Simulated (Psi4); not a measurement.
# MgNH3 (SMILES [NH2][MgH]): MP2/heavy-aug-cc-pVDZ (ZORA, density fitting, density fitting for correlation)

Aim: the energy change on altering one bond length of MgNH3 at MP2/heavy-aug-cc-pVDZ (ZORA, density fitting, density fitting for correlation), from 2 runs. 

The results are computed with Psi4 1.11.

2 further runs of the same task are left out: 2 set aside as unsound or not needed.

## Step 1: Starting point

MgNH3 has 5 atoms, charge 0, and is taken as a singlet. As SMILES, `[NH2][MgH]`. The shape is that of a PBE0-D4/def2-TZVP optimisation.

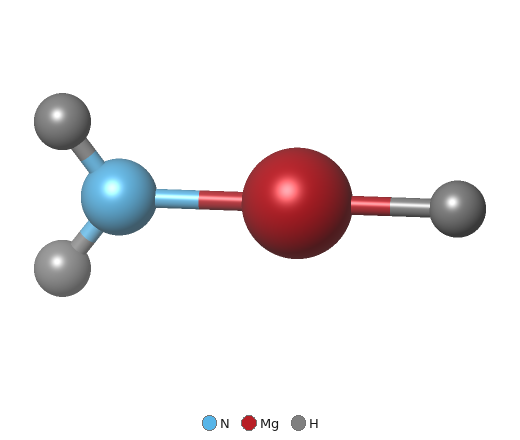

The structure, seen from a chosen angle (nitrogen blue, magnesium red, hydrogen grey).

## Step 2: The energy at MP2/heavy-aug-cc-pVDZ (ZORA, density fitting, density fitting for correlation)

File h3mgn.inp:

```
memory 1600 MB

molecule m {
  N     -0.186700    -0.836100     0.120700
  Mg     0.247800     0.979200    -0.164300
  H     -0.873300    -1.376600    -0.384500
  H      0.223400    -1.451800     0.807300
  H      0.638700     2.611700    -0.420500
  symmetry c1
  no_reorient
  no_com
}

set basis heavy-aug-cc-pVDZ
set freeze_core true
set mp2_type df
set relativistic zora

E = energy('mp2')
print_variables()
```

Command:

```bash
$ psi4 -n 1 h3mgn.inp h3mgn.out
```

h3mgn.out:

```text
[...]
  Running in c1 symmetry.
[...]
  Nuclear repulsion =   41.079150842201919
[...]
  Multiplicity = 1
[...]
  Nalpha       = 11
  Nbeta        = 11
[...]
    Number of basis functions: 65
[...]
   @DF-RHF iter   1:  -256.15331073291463   -7.61871e-01   9.11883e-03 DIIS/ADIIS
[...]
   @DF-RHF iter  10:  -256.31856105408735   -8.58336e-12   5.34452e-09 DIIS
[...]
    Orbital Energies [Eh]
    ---------------------
    Doubly Occupied:
       1A    -49.206651     2A    -15.517578     3A     -3.773073
       4A     -2.281542     5A     -2.280769     6A     -2.278070
       7A     -1.060753     8A     -0.591317     9A     -0.497466
      10A     -0.391105    11A     -0.352213
[...]
  @DF-RHF Final Energy:  -256.31856105408735
   => Energetics <=
    Nuclear Repulsion Energy =             41.0791508422019191
    One-Electron Energy =                -438.3343498728884811
    Two-Electron Energy =                 140.9366379765992576
    Total Energy =                       -256.3185610540873540
[...]
 Multipole Moments:
 ------------------------------------------------------------------------------------
     Multipole            Electronic (a.u.)      Nuclear  (a.u.)        Total (a.u.)
 ------------------------------------------------------------------------------------
 L = 1.  Multiply by 2.5417464519 to convert [e a0] to [Debye]
 Dipole X            :         -3.1883334            3.1284416           -0.0598918
 Dipole Y            :        -10.9855455           10.7355341           -0.2500114
 Dipole Z            :          2.1639077           -2.1248081            0.0390997
 Magnitude           :                                                    0.2600413
[...]
```

Wall time 22 s (1 thread of Intel Xeon Platinum 8259CL at 2.50GHz (Skylake/Cascade Lake), shared host); peak memory 0.36 GiB.

## Step 3: The distorted shape

File h3mgn.xyz:

```xyz
5
H3MgN
N     -0.145702    -0.897652     0.189340
Mg     0.288798     0.917648    -0.095660
H     -0.832302    -1.438152    -0.315860
H      0.223400    -1.451800     0.807300
H      0.679698     2.550148    -0.351860
```

File run.py:

```python
import numpy as np
from ase.calculators.psi4 import Psi4
from ase.io import read

a = read('h3mgn.xyz')
calc = Psi4(atoms=a, method='mp2', basis='heavy-aug-cc-pVDZ', memory='1600MB', num_threads=1, charge=0, multiplicity=1, label='calc')
calc.psi4.set_options({'freeze_core': True, 'mp2_type': 'df', 'relativistic': 'zora'})
a.calc = calc

print(f'energy: {a.get_potential_energy():.6f} eV')
```

Command:

```bash
$ python run.py
```

calc.dat:

```text
[...]
  Running in c1 symmetry.
[...]
  Nuclear repulsion =   41.583905363464233
[...]
  Multiplicity = 1
[...]
  Nalpha       = 11
  Nbeta        = 11
[...]
    Number of basis functions: 65
[...]
   @DF-RHF iter   1:  -256.13995043696798   -7.02334e-01   9.28246e-03 DIIS/ADIIS
[...]
   @DF-RHF iter  10:  -256.30875934068666   -9.72022e-12   9.34080e-09 DIIS
[...]
    Orbital Energies [Eh]
    ---------------------
    Doubly Occupied:
       1A    -49.205951     2A    -15.505324     3A     -3.772507
       4A     -2.280967     5A     -2.280200     6A     -2.277474
       7A     -1.083929     8A     -0.612004     9A     -0.501492
      10A     -0.391043    11A     -0.353265
[...]
  @DF-RHF Final Energy:  -256.30875934068666
   => Energetics <=
    Nuclear Repulsion Energy =             41.5839053634642326
    One-Electron Energy =                -439.2570175192267357
    Two-Electron Energy =                 141.3643528150758470
    Total Energy =                       -256.3087593406866631
[...]
 Multipole Moments:
 ------------------------------------------------------------------------------------
     Multipole            Electronic (a.u.)      Nuclear  (a.u.)        Total (a.u.)
 ------------------------------------------------------------------------------------
 L = 1.  Multiply by 2.5417464519 to convert [e a0] to [Debye]
 Dipole X            :          0.2069739           -0.2704765           -0.0635026
 Dipole Y            :          0.6787079           -0.9293378           -0.2506299
 Dipole Z            :         -0.0591606            0.0946900            0.0355294
 Magnitude           :                                                    0.2609795
[...]
```

On the terminal:

```text
energy: -6980.718788 eV
```

Wall time 22 s (1 thread of Intel Xeon Platinum 8259CL at 2.50GHz (Skylake/Cascade Lake), shared host); peak memory 0.4 GiB.

## Step 4: Outcome

Level: MP2/heavy-aug-cc-pVDZ (ZORA, density fitting, density fitting for correlation), 6 core orbitals frozen.

| quantity | value |
| --- | --- |
| first shape: total energy | -256.54933 Eh |
| first shape: HOMO energy (Hartree–Fock orbitals) | -9.58 eV |
| first shape: LUMO energy (Hartree–Fock orbitals) | 0.53 eV |
| first shape: HOMO–LUMO gap (Hartree–Fock orbitals) | 10.12 eV |
| first shape: correlation energy (6 core orbitals frozen) | -230.8 mEh |
| distorted shape: total energy | -256.53669 Eh |
| distorted shape: HOMO energy (Hartree–Fock orbitals) | -9.61 eV |
| distorted shape: LUMO energy (Hartree–Fock orbitals) | 0.53 eV |
| distorted shape: HOMO–LUMO gap (Hartree–Fock orbitals) | 10.15 eV |
| distorted shape: correlation energy (6 core orbitals frozen) | -227.9 mEh |
| energy change with the N1–H4 bond shortened from 1.009 to 0.908 Å | 0.344 eV |

In words: With the N1–H4 bond shortened from 1.009 to 0.908 Å the energy rises by 0.34 eV (33.2 kJ/mol). The first shape isn't relaxed at this level, so the change isn't measured from a minimum.
